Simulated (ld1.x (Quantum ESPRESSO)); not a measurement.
# Pb, PAW: a sweep of the rcutus of the s waves, part 2 of 3

One potential is built and tested. Then the rcutus of the s waves is changed, to learn what it costs or gains.

ld1.x (Quantum ESPRESSO) 7.5; first potential PBE, scalar-relativistic. The steps go on from the part before.

### 4 Logarithmic derivatives

Taken from the files of the generation run. The phase is arctan(r·u′/u) with u = r·R, unwrapped, with energies in Ry. A pole is an energy at which the radial function vanishes at the test radius. The pseudo phase is shifted by a multiple of π to meet the all-electron one at the reference energy. Levels narrower than the energy grid can be missing from the poles. The last column is the largest difference on the grid between −1 and +1 Ry.

| channel | radius (bohr) | reference (Ry) | poles AE | poles PS | window around the reference with phases within 0.05 rad (Ry) | largest difference near zero (rad) |
| --- | --- | --- | --- | --- | --- | --- |
| s | 2.86 | -0.88 | -0.04 | -0.04, 3.07 | below 3.0 | 0.000 |
| p | 2.86 | -0.26 | 1.45 | 1.45 | below 3.6 | 0.000 |
| d | 2.86 | -1.56 | -1.48, 3.86 | -1.48, 3.74 | the whole range | 0.005 |

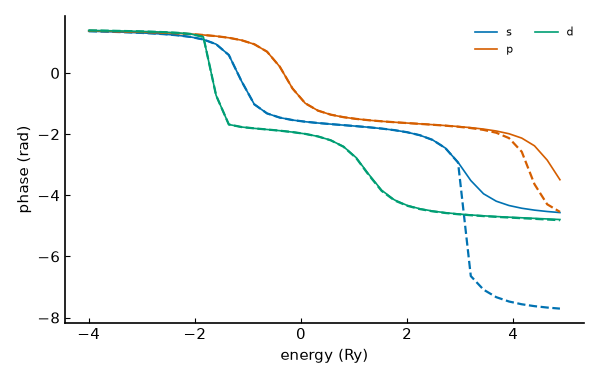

Phases by channel: all-electron solid, pseudo dashed.

### 5 Cutoff and ghost test in a Bessel basis

This step uses the generator's waves and projectors in a separate script. Basis: spherical Bessel functions vanishing at 20 bohr, q² up to the cutoff; potential fixed at the reference.

All-electron valence levels (Ry): 6s -0.8849, 6p -0.2571, 5d -1.5565. The lowest levels of each channel (Ry) by cutoff; the last column sums, over occupied levels, occupation times the distance from the level at 400 Ry. A positive value at high cutoff is not a bound level.

| cutoff (Ry) | s #1 | p #1 | d #1 | f #1 | Σ f·Δε (mRy) |
| --- | --- | --- | --- | --- | --- |
| 8 | -0.8751 | -0.2570 | -1.2533 | 0.1025 | 3052.0 |
| 10 | -0.8822 | -0.2570 | -1.4056 | 0.1025 | 1514.9 |
| 12 | -0.8842 | -0.2570 | -1.4881 | 0.1025 | 685.7 |
| 18 | -0.8845 | -0.2571 | -1.5518 | 0.1025 | 48.2 |
| 21 | -0.8847 | -0.2571 | -1.5554 | 0.1025 | 11.8 |
| 25 | -0.8848 | -0.2571 | -1.5559 | 0.1025 | 6.3 |
| 30 | -0.8849 | -0.2571 | -1.5560 | 0.1025 | 4.9 |
| 40 | -0.8849 | -0.2571 | -1.5564 | 0.1025 | 0.8 |
| 45 | -0.8849 | -0.2571 | -1.5564 | 0.1025 | 0.8 |
| 50 | -0.8849 | -0.2571 | -1.5565 | 0.1025 | 0.5 |
| 400 | -0.8850 | -0.2571 | -1.5565 | 0.1025 | 0.0 |

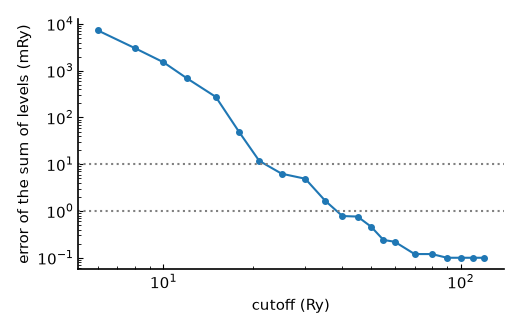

Occupation-weighted error of the valence levels against the cutoff; the dotted lines mark 10 and 1 mRy.

The sum stays within 10 mRy from 25 Ry and within 1 mRy from 40 Ry. The sum leaves out empty levels, which can need more. Ghost test: no level below the all-electron spectrum of its channel (s, p, d, f tested).

### 6 Changed: rcutus of the s waves (bohr) = 2.04

Pb.in

```
 &input
   title='Pb', zed=82., rel=1, dft='PBE', iswitch=3,
   config='[Xe] 4f14 5d10 6s2 6p2',
   nld=3, rlderiv=2.85, eminld=-4.0, emaxld=5.0, deld=0.02
 /
 &inputp
   pseudotype=3, lpaw=.true., tm=.true., lloc=-1, rcloc=2.10,
   nlcc=.true., new_core_ps=.true., rcore=1.10,
   which_augfun='BG', rmatch_augfun=1.25,
   file_pseudopw='Pb.UPF', file_wfcaegen='ae.wfc', file_wfcncgen='nc.wfc', file_beta='beta', file_chi='chi', file_wfcusgen='us.wfc'
 /
6
6S  1  0   2.00   0.00  1.40  2.04  0.0
6S  1  0   0.00   2.65  1.40  2.04  0.0
6P  2  1   2.00   0.00  1.95  2.60  0.0
6P  2  1   0.00   0.90  1.95  2.60  0.0
5D  3  2  10.00   0.00  1.70  2.20  0.0
5D  3  2   0.00  -1.05  1.70  2.20  0.0
 &test
   configts(1)='5d10 6s2 6p2'
 /
```

Command:

```sh
ld1.x < Pb.in > Pb.out
```

The output, Pb.out (without the banner and most projector matrices):

```text
     Program LD1 v.7.5
     [... all-electron run as in step 2 ...]


     --------------------- Generating PAW atomic setup --------------------

      Generating local potential from pseudized AE potential:
      Matching radius rcloc =   2.1000

      Local pseudo, rcloc= 2.103 Estimated cut-off energy=     5.68 Ry

      Computing core charge for nlcc:

       r > 1.11 : true rho core
      Core charge pseudized with two Bessel functions
      Integrated core pseudo-charge :  17.24
      Wfc-us  6S rcutus= 2.051  Estimated cut-off energy=    10.76 Ry
      Wfc-us  6S rcutus= 2.051  Estimated cut-off energy=    17.64 Ry
      Wfc-us  6P rcutus= 2.568  Estimated cut-off energy=    11.27 Ry
      Wfc-us  6P rcutus= 2.568  Estimated cut-off energy=    13.52 Ry
      Wfc-us  5D rcutus= 2.211  Estimated cut-off energy=    24.87 Ry
      Wfc-us  5D rcutus= 2.211  Estimated cut-off energy=    36.15 Ry

     Required augmentation: BG   radius:    1.250000
     Message from routine us2paw:
     WARNING: using Bloechl style augmentation functions is not a good idea, as analytical overlap are not implemented in pwscf: use BESSEL or GAUSS instead.
     Message from routine us2paw:
     WARNING: using Bloechl style augmentation functions is not a good idea, as analytical overlap are not implemented in pwscf: use BESSEL or GAUSS instead.
     Message from routine us2paw:
     WARNING: using Bloechl style augmentation functions is not a good idea, as analytical overlap are not implemented in pwscf: use BESSEL or GAUSS instead.
     Message from routine us2paw:
     WARNING: using Bloechl style augmentation functions is not a good idea, as analytical overlap are not implemented in pwscf: use BESSEL or GAUSS instead.
     [... 1 repeated line left out ...]
     WARNING: using Bloechl style augmentation functions is not a good idea, as analytical overlap are not implemented in pwscf: use BESSEL or GAUSS instead.
     [... 1 repeated line left out ...]
     WARNING: using Bloechl style augmentation functions is not a good idea, as analytical overlap are not implemented in pwscf: use BESSEL or GAUSS instead.
     [... 1 repeated line left out ...]
     WARNING: using Bloechl style augmentation functions is not a good idea, as analytical overlap are not implemented in pwscf: use BESSEL or GAUSS instead.
     [... 1 repeated line left out ...]
     WARNING: using Bloechl style augmentation functions is not a good idea, as analytical overlap are not implemented in pwscf: use BESSEL or GAUSS instead.
     [... 1 repeated line left out ...]
     WARNING: using Bloechl style augmentation functions is not a good idea, as analytical overlap are not implemented in pwscf: use BESSEL or GAUSS instead.
     [... 1 repeated line left out ...]
     WARNING: using Bloechl style augmentation functions is not a good idea, as analytical overlap are not implemented in pwscf: use BESSEL or GAUSS instead.
     [... 1 repeated line left out ...]
     WARNING: using Bloechl style augmentation functions is not a good idea, as analytical overlap are not implemented in pwscf: use BESSEL or GAUSS instead.
     [... 1 repeated line left out ...]
     WARNING: using Bloechl style augmentation functions is not a good idea, as analytical overlap are not implemented in pwscf: use BESSEL or GAUSS instead.
     [... 1 repeated line left out ...]
     WARNING: using Bloechl style augmentation functions is not a good idea, as analytical overlap are not implemented in pwscf: use BESSEL or GAUSS instead.
     [... 1 repeated line left out ...]
     WARNING: using Bloechl style augmentation functions is not a good idea, as analytical overlap are not implemented in pwscf: use BESSEL or GAUSS instead.
     [... 1 repeated line left out ...]
     WARNING: using Bloechl style augmentation functions is not a good idea, as analytical overlap are not implemented in pwscf: use BESSEL or GAUSS instead.
     [... 1 repeated line left out ...]
     WARNING: using Bloechl style augmentation functions is not a good idea, as analytical overlap are not implemented in pwscf: use BESSEL or GAUSS instead.
     [... 1 repeated line left out ...]
     WARNING: using Bloechl style augmentation functions is not a good idea, as analytical overlap are not implemented in pwscf: use BESSEL or GAUSS instead.
     [... 1 repeated line left out ...]
     WARNING: using Bloechl style augmentation functions is not a good idea, as analytical overlap are not implemented in pwscf: use BESSEL or GAUSS instead.
     [... 1 repeated line left out ...]
     WARNING: using Bloechl style augmentation functions is not a good idea, as analytical overlap are not implemented in pwscf: use BESSEL or GAUSS instead.
     [... 1 repeated line left out ...]
     WARNING: using Bloechl style augmentation functions is not a good idea, as analytical overlap are not implemented in pwscf: use BESSEL or GAUSS instead.
     [... 1 repeated line left out ...]
     WARNING: using Bloechl style augmentation functions is not a good idea, as analytical overlap are not implemented in pwscf: use BESSEL or GAUSS instead.
     [... 1 repeated line left out ...]
     WARNING: using Bloechl style augmentation functions is not a good idea, as analytical overlap are not implemented in pwscf: use BESSEL or GAUSS instead.
     [... 1 repeated line left out ...]
     WARNING: using Bloechl style augmentation functions is not a good idea, as analytical overlap are not implemented in pwscf: use BESSEL or GAUSS instead.
     [... 1 repeated line left out ...]
     WARNING: using Bloechl style augmentation functions is not a good idea, as analytical overlap are not implemented in pwscf: use BESSEL or GAUSS instead.
     [... 1 repeated line left out ...]
     WARNING: using Bloechl style augmentation functions is not a good idea, as analytical overlap are not implemented in pwscf: use BESSEL or GAUSS instead.
     [... 1 repeated line left out ...]
     WARNING: using Bloechl style augmentation functions is not a good idea, as analytical overlap are not implemented in pwscf: use BESSEL or GAUSS instead.
     Gaussians generated with zeta:    19.802500

     Estimated PAW energy = -870.296247 Ryd

     The PAW screened D coefficients
     1.63248     1.68424     0.00000     0.00000     0.00000     0.00000
     1.68424     1.80458     0.00000     0.00000     0.00000     0.00000
     0.00000     0.00000     0.48284     0.54366     0.00000     0.00000
     0.00000     0.00000     0.54366     0.61882     0.00000     0.00000
     0.00000     0.00000     0.00000     0.00000    -1.76151    -0.94768
     0.00000     0.00000     0.00000     0.00000    -0.94768    -0.58150

     The PAW descreened D coefficients (US)
    -2.10495    -2.26813     0.00000     0.00000     0.00000     0.00000
    -2.26813    -2.33685     0.00000     0.00000     0.00000     0.00000
     0.00000     0.00000    -1.35247    -1.59195     0.00000     0.00000
     0.00000     0.00000    -1.59195    -1.87205     0.00000     0.00000
     0.00000     0.00000     0.00000     0.00000    13.76391     6.54003
     0.00000     0.00000     0.00000     0.00000     6.54003     2.82001

     ------------------- End of pseudopotential generation -------------------

     [... all-electron run as in step 2 ...]


     Computing logarithmic derivative in   2.85637
     Computing logarithmic derivative in   2.85637
     Computing the partial wave expansion
     R is outside the sphere for l=    0 j= 0.00
     R is outside the sphere for l=    0 j= 0.00
     R is outside the sphere for l=    1 j= 0.00
     R is outside the sphere for l=    1 j= 0.00
     R is outside the sphere for l=    2 j= 0.00
     R is outside the sphere for l=    2 j= 0.00

     ---------------------- Testing the pseudopotential ----------------------

     Pb
     scalar relativistic calculation

     atomic number is 82.00   valence charge is 14.00
     dft = SLA  PW   PBX  PBC   lsd =0 sic =0 latt =0  beta=0.20 tr2=1.0E-14
     mesh =1281 r(mesh) =  98.81810 xmin = -7.00 dx = 0.01250

     n l     nl             e AE (Ry)        e PS (Ry)    De AE-PS (Ry)
     3 2     5D   1(10.00)       -1.55649       -1.55649        0.00000
     1 0     6S   1( 2.00)       -0.88491       -0.88492        0.00000
     2 1     6P   1( 2.00)       -0.25706       -0.25706        0.00000

     eps = 1.2E-16  iter =  4

     Etot =  -41763.824751 Ry,  -20881.912375 Ha, -568225.783204 eV
     Etotps =  -870.296256 Ry,    -435.148128 Ha,  -11840.983787 eV

     Ekin =     259.842611 Ry,     129.921306 Ha,    3535.338831 eV
     Encl =    -464.239983 Ry,    -232.119992 Ha,   -6316.306745 eV
     Ehrt =     106.884287 Ry,      53.442144 Ha,    1454.234813 eV
     Ecxc =    -772.783172 Ry,    -386.391586 Ha,  -10514.250686 eV
     (Ecc =     -40.262386 Ry,     -20.131193 Ha,    -547.797670 eV)

     ---------------------- End of pseudopotential test ----------------------
```

Wall time 2.7 s (1 thread, shared host). This counts the later configuration tests of the new file too.

The test run was repeated on this file; only its results are given.

The tests as a table, with energies relative to 5d10 6s2 6p2. A star marks tests that logged a warning.

| valence configuration | charge | ΔE all-electron (eV) | error AE − PS (meV) |
| --- | --- | --- | --- |
| 5d10 6s2 6p1 | +1 | 6.575 | -2.1 |
| 5d10 6s2 6p0 | +2 | 20.020 | -1.6 |
| 5d10 6s1 6p0 | +3 | 52.430 | -2.2 |
| 5d9 6s2 6p3 * | 0 | 19.325 | +760 |
| 5d10 6s0 6p4 | 0 | 17.835 | -6.7 |
| 5d10 6s2 6p2.3 | -0.3 | -0.799 | +0.4 |
| 5d10 6s1 6p2 | +1 | 16.103 | -3.6 |

With this change the loose cutoff stays at 25 Ry, the largest test error goes from +197 to +760 meV and there is no bound ghost.

(Continued in part 3 of 3.)
